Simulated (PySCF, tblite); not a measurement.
**C3H11BN2Si: geometry, infrared bands and NMR shifts**

Wanted: the infrared bands and NMR shifts of C3H11BN2Si (`C[Si@H](C#N)C[BH2-][NH3+]`), by calculation.

Computed with tblite 0.8.0 and PySCF 2.14.0, with density-fitted response routines of our own, on a single molecule in the gas phase. Atoms count from 0, in the outputs and in this text.

## Step 1: The starting structure

18 atoms, charge 0, multiplicity 1; geometry from: force field or distance geometry start.

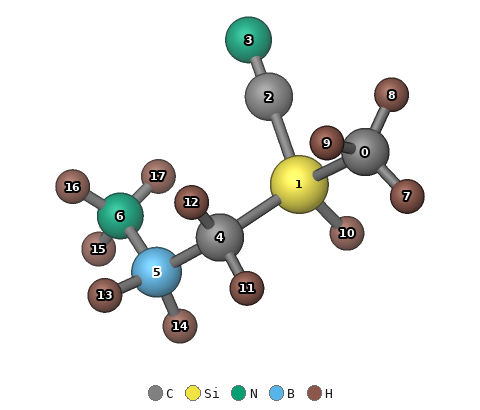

As it starts; carbon grey, silicon yellow, nitrogen teal, boron blue, hydrogen brown, atoms numbered.

## Step 2: Geometry optimisation with GFN2-xTB

The job: settings as JSON, then the geometry in Å.

```
{"job": {"kind": "relax", "xc": "GFN2-xTB", "basis": "xTB"}, "charge": 0, "multiplicity": 1}
C     -2.736500    -0.147700     0.000700
Si    -1.009200    -0.108000     0.691400
C     -0.733400     1.605100     1.237600
N     -0.560800     2.711200     1.552700
C      0.109200    -0.649200    -0.649500
B      1.642300    -0.717700    -0.291200
N      2.240900     0.534000     0.304500
H     -3.185000    -1.135100     0.081800
H     -3.353600     0.669300     0.434900
H     -2.618900     0.074800    -1.084500
H     -1.006900    -1.018800     1.868600
H     -0.202200    -1.698700    -0.929200
H     -0.029800    -0.045900    -1.557100
H      2.227600    -0.914400    -1.316800
H      1.887300    -1.627900     0.412600
H      3.103900     0.240700     0.862600
H      2.574000     1.206000    -0.423100
H      1.642500     1.028900     0.998100
```

Started as:

```
$ OMP_NUM_THREADS=1 python probes_run.py task.json out
```

This one command runs all jobs of the session in turn.

The program printed:

```text
step      E/eV     max force
  0    -564.54494    3.655
  1    -564.72599    7.790
  2    -564.83553    3.340
  3    -565.00250    1.239
  4    -565.04177    0.535
  5    -565.08684    1.138
  6    -565.12557    0.807
  7    -565.13905    0.345
  8    -565.15500    0.444
  9    -565.16995    0.644
 10    -565.18349    0.506
 11    -565.19324    0.243
 12    -565.20101    0.254
 13    -565.20717    0.368
 14    -565.21243    0.268
 15    -565.21774    0.162
 16    -565.22383    0.268
 17    -565.23082    0.458
 18    -565.23791    0.438
 19    -565.24316    0.194
 20    -565.24631    0.130
 21    -565.24910    0.197
 22    -565.25219    0.234
 23    -565.25568    0.184
 24    -565.25951    0.141
 25    -565.26344    0.157
 26    -565.26754    0.202
 27    -565.27178    0.197
 28    -565.27569    0.136
 29    -565.27908    0.119
 30    -565.28202    0.170
 31    -565.28440    0.161
 32    -565.28613    0.107
 33    -565.28744    0.106
 34    -565.28879    0.141
 35    -565.29051    0.188
 36    -565.29230    0.163
 37    -565.29371    0.084
 38    -565.29475    0.074
 39    -565.29561    0.097
 40    -565.29643    0.101
 41    -565.29712    0.073
 42    -565.29766    0.068
 43    -565.29815    0.078
 44    -565.29870    0.098
 45    -565.29923    0.078
 46    -565.29963    0.069
 47    -565.29989    0.041
 48    -565.30013    0.050
 49    -565.30046    0.053
 50    -565.30094    0.064
 51    -565.30150    0.073
 52    -565.30207    0.066
 53    -565.30262    0.053
 54    -565.30317    0.066
 55    -565.30375    0.077
 56    -565.30437    0.061
 57    -565.30496    0.069
 58    -565.30552    0.051
 59    -565.30613    0.076
 60    -565.30685    0.093
 61    -565.30754    0.071
 62    -565.30802    0.041
 63    -565.30830    0.037
 64    -565.30854    0.044
 65    -565.30890    0.062
 66    -565.30938    0.074
 67    -565.30986    0.050
 68    -565.31022    0.044
 69    -565.31054    0.043
 70    -565.31100    0.084
 71    -565.31166    0.105
 72    -565.31234    0.085
 73    -565.31288    0.087
 74    -565.31344    0.073
 75    -565.31427    0.090
 76    -565.31541    0.129
 77    -565.31773    0.155
 78    -565.32016    0.080
 79    -565.32067    0.129
 80    -565.32149    0.058
 81    -565.32187    0.052
 82    -565.32299    0.050
 83    -565.32328    0.054
 84    -565.32378    0.044
 85    -565.32417    0.040
 86    -565.32479    0.042
 87    -565.32519    0.032
 88    -565.32539    0.029
 89    -565.32552    0.029
 90    -565.32566    0.034
 91    -565.32586    0.037
 92    -565.32609    0.029
 93    -565.32623    0.031
 94    -565.32632    0.028
 95    -565.32644    0.026
 96    -565.32657    0.026
 97    -565.32670    0.027
 98    -565.32681    0.028
 99    -565.32696    0.029
100    -565.32719    0.042
101    -565.32749    0.045
102    -565.32775    0.027
103    -565.32791    0.029
104    -565.32800    0.023
105    -565.32808    0.019
106    -565.32816    0.020
107    -565.32821    0.026
108    -565.32824    0.019
109    -565.32827    0.012
110    -565.32831    0.011
111    -565.32833    0.010
```

Relaxation path: (not every step is listed)

| step | energy from step 0 (eV) | largest force (eV/Å) |
| --- | --- | --- |
| 0 | 0.0000 | 3.6546 |
| 1 | -0.1811 | 7.7897 |
| 2 | -0.2906 | 3.3400 |
| 3 | -0.4576 | 1.2386 |
| 4 | -0.4968 | 0.5350 |
| 5 | -0.5419 | 1.1376 |
| 6 | -0.5806 | 0.8072 |
| 7 | -0.5941 | 0.3446 |
| 8 | -0.6101 | 0.4439 |
| 17 | -0.6859 | 0.4579 |
| 26 | -0.7226 | 0.2021 |
| 35 | -0.7456 | 0.1879 |
| 44 | -0.7538 | 0.0985 |
| 53 | -0.7577 | 0.0529 |
| 62 | -0.7631 | 0.0407 |
| 71 | -0.7667 | 0.1047 |
| 80 | -0.7766 | 0.0578 |
| 89 | -0.7806 | 0.0289 |
| 98 | -0.7819 | 0.0284 |
| 106 | -0.7832 | 0.0196 |
| 107 | -0.7833 | 0.0260 |
| 108 | -0.7833 | 0.0189 |
| 109 | -0.7833 | 0.0119 |
| 110 | -0.7834 | 0.0108 |
| 111 | -0.7834 | 0.0097 |

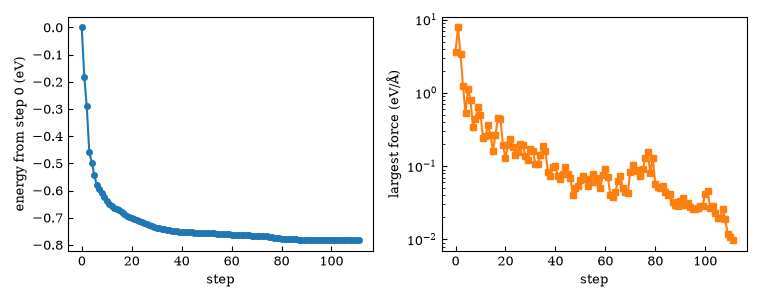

Energy and force, step by step.

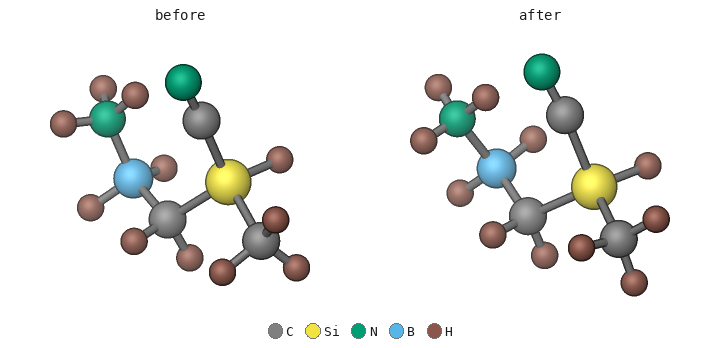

The geometry before (left) and after (right).

Distances of close pairs at the start and the end, largest changes first:

| bond | before (Å) | after (Å) | change (Å) |
| --- | --- | --- | --- |
| B5–N6 | 1.510 | 1.642 | +0.132 |
| Si1–C2 | 1.819 | 1.885 | +0.066 |
| C4–B5 | 1.576 | 1.641 | +0.065 |
| Si1–C4 | 1.828 | 1.890 | +0.062 |
| N6–H15 | 1.069 | 1.014 | -0.055 |
| C0–Si1 | 1.861 | 1.903 | +0.042 |
| C4–H11 | 1.130 | 1.092 | -0.037 |
| N6–H16 | 1.045 | 1.015 | -0.030 |

The end geometry stands in the next job.

## Step 3: Harmonic vibrations with GFN2-xTB

The job: settings as JSON, then the geometry in Å.

```
{"job": {"kind": "ir", "xc": "GFN2-xTB", "basis": "xTB"}, "charge": 0, "multiplicity": 1}
C     -2.855007     0.000347    -0.072555
Si    -1.127562    -0.330107     0.653671
C     -0.568470     1.320881     1.371294
N     -0.098683     2.303665     1.738522
C      0.191887    -0.792719    -0.618089
B      1.749616    -0.826718    -0.103306
N      2.220311     0.733223     0.098000
H     -3.239695    -0.891470    -0.559080
H     -3.563954     0.285044     0.699712
H     -2.839353     0.795717    -0.812810
H     -1.225167    -1.207989     1.828164
H     -0.055818    -1.790645    -0.987284
H      0.101176    -0.137835    -1.491978
H      2.481984    -1.275085    -0.930597
H      1.876180    -1.344953     0.961845
H      3.171718     0.752039     0.447621
H      2.174060     1.220612    -0.790582
H      1.598018     1.192310     0.761516
```

The program printed:

```text
mode    cm-1     km/mol
  1      43.8     16.91
  2      91.5      1.67
  3     105.7      0.38
  4     127.3      3.82
  5     135.6     33.65
  6     160.0     13.51
  7     203.8      7.80
  8     222.1      0.41
  9     313.8      8.36
 10     316.2      6.02
 11     350.0     22.50
 12     564.0     14.71
 13     593.3     58.44
 14     627.8     27.63
 15     630.7     71.46
 16     647.7     42.45
 17     664.7      1.70
 18     704.1     73.03
 19     756.6     89.98
 20     779.0     27.08
 21     829.4    100.58
 22     832.9    141.07
 23     899.7    111.45
 24     912.9     69.63
 25    1005.9     34.91
 26    1054.8     75.61
 27    1114.0    143.71
 28    1186.3     45.50
 29    1243.9     93.91
 30    1255.7    187.86
 31    1377.8      6.10
 32    1471.8      2.43
 33    1491.7     39.87
 34    1492.4      0.30
 35    1493.9      1.32
 36    1500.7     51.83
 37    2203.5    311.14
 38    2326.2     57.75
 39    2441.4    289.26
 40    2458.9    219.31
 41    2913.9     74.40
 42    2967.5     39.60
 43    3032.5     40.29
 44    3035.9     39.09
 45    3039.8     11.06
 46    3355.4     96.56
 47    3424.8     12.42
 48    3443.8     15.71
```

The strongest bands and the atoms that carry them (share of the mass-weighted mode):

| cm⁻¹ | km/mol | atoms |
| --- | --- | --- |
| 829 | 100.6 | H8 40 %, C0 14 %, H7 14 % |
| 833 | 141.1 | H9 30 %, H7 28 %, C0 15 % |
| 900 | 111.5 | C4 22 %, B5 18 %, H13 15 %, H12 13 % |
| 1114 | 143.7 | H14 34 %, H13 29 %, B5 17 % |
| 1256 | 187.9 | H17 22 %, H16 18 %, H15 18 %, H14 15 % |
| 2204 | 311.1 | H10 97 % |
| 2441 | 289.3 | H13 76 %, H14 15 % |
| 2459 | 219.3 | H14 78 %, H13 17 % |

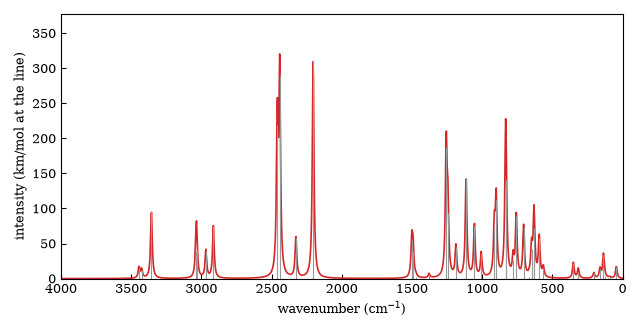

The infrared spectrum from these modes, unscaled. Lines are broadened to a width of 14 cm⁻¹ (Lorentzian).

## Step 4: Nuclear shieldings: PBE0/pcSseg-1

Same as in step 3 but for these lines:

```diff
@@ -1,2 +1,2 @@
-{"job": {"kind": "ir", "xc": "GFN2-xTB", "basis": "xTB"}, "charge": 0, "multiplicity": 1}
+{"job": {"kind": "nmr", "xc": "PBE0", "basis": "pcSseg-1"}, "charge": 0, "multiplicity": 1}
 C     -2.855007     0.000347    -0.072555
```

Level: GIAO PBE0/pcSseg-1 NMR shielding, non-relativistic, gas phase.

The program printed:

```text
coarse grid: 14912 points
cycle   1  E = -544.2124866566  dE =  4.233e-01  |g| = 5.970e-01  |ddm| = 3.628e+00
cycle   2  E = -544.1426543305  dE =  6.983e-02  |g| = 8.246e-01  |ddm| = 1.222e+00
cycle   3  E = -544.2984179756  dE = -1.558e-01  |g| = 2.469e-01  |ddm| = 7.006e-01
cycle   4  E = -544.3113862326  dE = -1.297e-02  |g| = 5.272e-02  |ddm| = 1.678e-01
cycle   5  E = -544.3119780504  dE = -5.918e-04  |g| = 1.479e-02  |ddm| = 4.837e-02
cycle   6  E = -544.3120341147  dE = -5.606e-05  |g| = 2.788e-03  |ddm| = 1.497e-02
cycle   7  E = -544.3120360006  dE = -1.886e-06  |g| = 8.724e-04  |ddm| = 3.396e-03
final grid: 137840 points
cycle   8  E = -544.3461858882  dE = -4.431e-05  |g| = 8.725e-03  |ddm| = 2.806e-02
cycle   9  E = -544.3461783812  dE =  7.507e-06  |g| = 1.054e-02  |ddm| = 1.487e-02
cycle  10  E = -544.3462041863  dE = -2.581e-05  |g| = 1.520e-03  |ddm| = 7.976e-03
cycle  11  E = -544.3462046381  dE = -4.518e-07  |g| = 5.675e-04  |ddm| = 1.141e-03
cycle  12  E = -544.3462047039  dE = -6.583e-08  |g| = 1.209e-04  |ddm| = 3.723e-04
cycle  13  E = -544.3462047071  dE = -3.247e-09  |g| = 2.573e-05  |ddm| = 1.053e-04
cycle  14  E = -544.3462047073  dE = -1.351e-10  |g| = 7.932e-06  |ddm| = 2.677e-05
converged SCF energy = -544.3462047073

GIAO shielding tensors (ppm)
atom      isotropic    diamagn.    paramagn.     s11        s22        s33       span
  0 C      188.412     252.891     -64.478    184.576    185.848    194.813     10.237
  1 Si     388.726     881.165    -492.439    336.859    381.101    448.218    111.359
  2 C       48.164     266.963    -218.799    -78.097    -63.312    285.902    363.999
  3 N      -86.307     339.327    -425.633   -275.409   -269.549    286.038    561.447
  4 C      182.208     256.414     -74.206    173.902    185.387    187.336     13.434
  5 B      121.330     188.337     -67.007    106.756    120.202    137.031     30.275
  6 N      220.448     318.352     -97.904    210.347    219.214    231.783     21.436
  7 H       31.474      29.597       1.877     27.025     28.798     38.598     11.573
  8 H       31.310      28.015       3.295     26.560     28.312     39.060     12.500
  9 H       31.362      31.283       0.078     27.122     29.440     37.523     10.402
 10 H       27.171      29.247      -2.076     24.140     25.245     32.127      7.987
 11 H       31.496      32.345      -0.849     26.372     29.283     38.833     12.461
 12 H       32.054      34.948      -2.894     28.082     30.762     37.317      9.236
 13 H       29.277      30.520      -1.242     25.044     29.596     33.192      8.147
 14 H       29.390      30.934      -1.544     26.213     29.497     32.461      6.248
 15 H       28.941      28.103       0.838     22.571     24.556     39.695     17.124
 16 H       29.367      31.918      -2.551     24.279     25.816     38.008     13.729
 17 H       26.116      34.322      -8.206     16.328     22.762     39.257     22.929
```

Run time: 55 s. Hardware: 1 thread of Arm Neoverse N1, shared host; peak memory 0.82 GiB.

The references, computed at this level on geometries of the same kind, shield at (ppm): 1H TMS 31.72, 13C TMS 186.9, 29Si TMS 349.2, 15N NH3 267.7, 11B BF3·OEt2 100.1. Their shielding less the atom's gives the shift. The references are single molecules in the gas phase, so shifts against H2O, NH3, PH3, H3PO4 or CFCl3 are not on the usual liquid scales and can be off by tens of ppm. Atoms listed in one row are averaged.

| atoms | environment | σ (ppm) | δ (ppm) | δ scaled to CDCl3 |
| --- | --- | --- | --- | --- |
| C2 | nitrile carbon | 48.2 | 138.8 | 133.5 |
| C4 | sp3 CH2 bonded to B and Si | 182.2 | 4.7 | 2.7 |
| C0 | methyl carbon bonded to Si | 188.4 | -1.5 | -3.4 |
| H10 | hydrogen on a silicon bonded to 3 C | 27.17 | 4.55 | – |
| H15, H16, H17 | hydrogen on a donor nitrogen of a Lewis adduct | 28.14 | 3.58 | – |
| H13 | hydrogen on a boron bonded to C, N | 29.28 | 2.44 | – |
| H14 | hydrogen on a boron bonded to C, N | 29.39 | 2.33 | – |
| H7, H8, H9 | hydrogen on a methyl carbon bonded to Si | 31.38 | 0.34 | 0.42 |
| H11 | hydrogen on an sp3 CH2 bonded to B and Si | 31.50 | 0.22 | 0.31 |
| H12 | hydrogen on an sp3 CH2 bonded to B and Si | 32.05 | -0.34 | -0.21 |
| Si1 | silicon bonded to 3 C, H | 388.7 | -39.6 | – |
| N3 | nitrile nitrogen | -86.3 | 354.0 | – |
| N6 | donor nitrogen of a Lewis adduct | 220.4 | 47.3 | – |
| B5 | boron bonded to C, N, 2 H | 121.3 | -21.3 | – |

The scaled column applies a straight-line fit of computed shieldings to shifts measured in CDCl3 (root-mean-square error 0.16 ppm for H, 1.9 ppm for C).

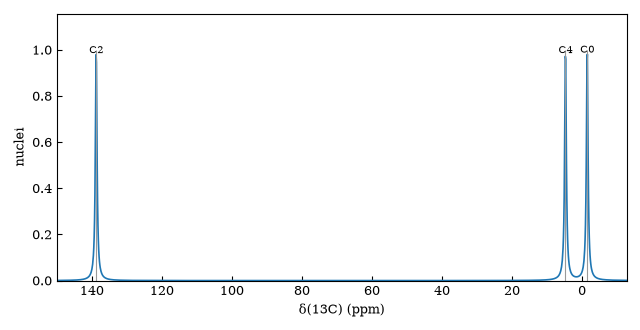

13C lines at the computed shifts, without couplings. Lines are broadened to a width of 0.56 ppm (Lorentzian).

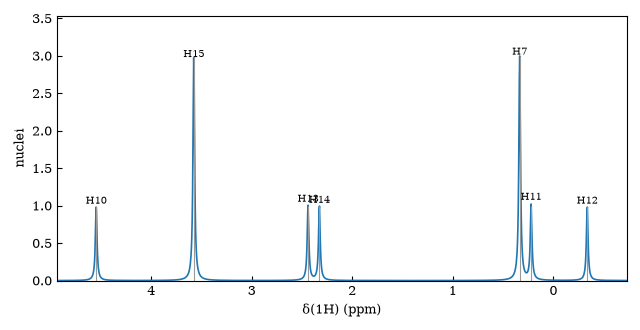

1H lines at the computed shifts, without couplings. Lines are broadened to a width of 0.02 ppm (Lorentzian).

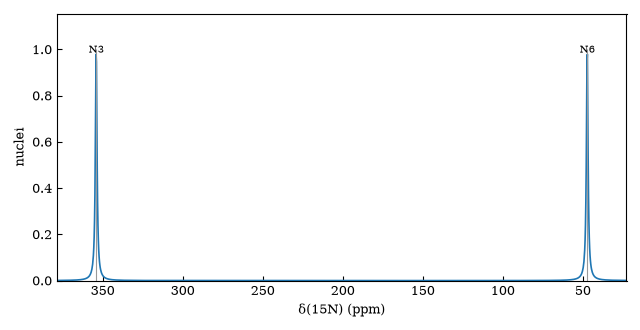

15N lines at the computed shifts, without couplings. Lines are broadened to a width of 1 ppm (Lorentzian).

The run also stored atomic charges by several schemes (e):

| atoms | Mulliken | IAO | Hirshfeld | ESP fit |
| --- | --- | --- | --- | --- |
| C0 | -0.62 | -0.71 | -0.21 | -0.73 |
| Si1 | 0.85 | 0.90 | 0.40 | 0.72 |
| C2 | -0.20 | -0.14 | -0.02 | 0.13 |
| N3 | -0.27 | -0.24 | -0.21 | -0.43 |
| C4 | -0.74 | -0.66 | -0.23 | -0.57 |
| B5 | 0.01 | -0.21 | -0.03 | 0.37 |
| N6 | -0.34 | -0.42 | -0.09 | -0.59 |

ESP fit charges:

C0 -0.73; Si1 0.72; C2 0.13; N3 -0.43; C4 -0.57; B5 0.37; N6 -0.59; H7 0.18; H8 0.17; H9 0.17; H10 -0.15; H11 0.13; H12 0.10; H13 -0.23; H14 -0.23; H15 0.33; H16 0.32; H17 0.29

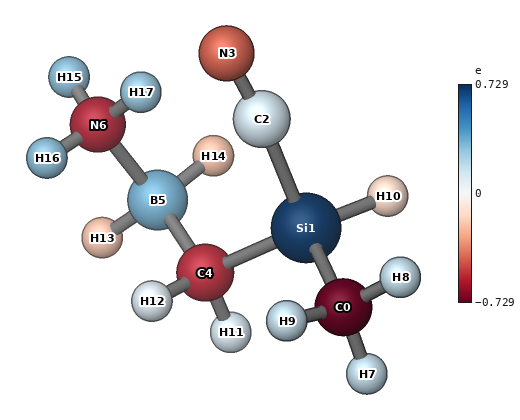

ESP fit charges, as colours on the atoms.

Mayer bond orders: C0–Si1 0.96, Si1–C2 0.74, C2–N3 2.85, Si1–C4 1.00, C4–B5 0.90, B5–N6 0.62.

## Step 5: What came out

| quantity | value |
| --- | --- |
| strongest single infrared mode (GFN2-xTB) | 2204 cm⁻¹, 311 km/mol |
| zero-point energy (GFN2-xTB) | 88.4 kcal/mol |
| 13C shifts against TMS (PBE0/pcSseg-1) | 138.8, 4.7, -1.5 ppm |
| 1H shifts against TMS (PBE0/pcSseg-1, means over atoms taken as alike) | 4.55, 3.58, 2.44, 2.33, 0.34, 0.22, -0.34 ppm |
| 29Si shifts against TMS (PBE0/pcSseg-1) | -39.6 ppm |
| 15N shifts against NH3 (PBE0/pcSseg-1) | 354.0, 47.3 ppm |
| 11B shifts against BF3·OEt2 (PBE0/pcSseg-1) | -21.3 ppm |

In words: Relaxing lowered the energy by 0.783 eV in 111 steps; the close pair that moved most is B5–N6, from 1.510 to 1.642 Å. All 48 modes are real, so the xTB geometry is a minimum. The strongest single mode, at 2204 cm⁻¹, moves mainly H10. Unscaled tight-binding wavenumbers are off by several per cent, some by more. Its intensities can rank the bands wrongly. At PBE0/pcSseg-1: The widest tensor belongs to N3: span 561 ppm, with a paramagnetic part of -426 ppm.
